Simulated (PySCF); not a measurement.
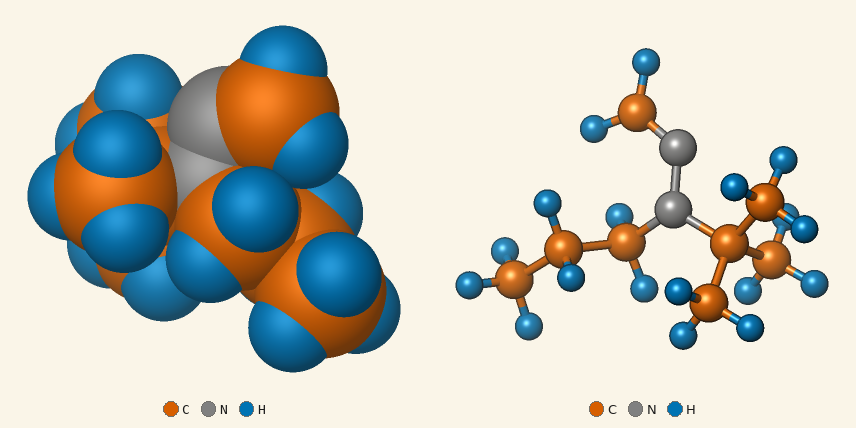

Two views of one molecule.

The geometry was computed by an optimisation with PBE0-D3(BJ)/def2-SVP. No frequency run is at hand to confirm it as a minimum.

Q: What is the molecular formula?

A: C₈H₁₈N₂, 28 atoms: 8 carbon, 18 hydrogen and 2 nitrogen.

Q: Give the symmetry (Schoenflies symbol).

A: C1.

The PBE0-D3(BJ)/def2-SVP geometry optimisation behind this (28 atoms in its input) needed 4.5 min on one thread of AMD EPYC 9R45, with a peak memory of 1 GiB. The host was shared, so the time is rough.
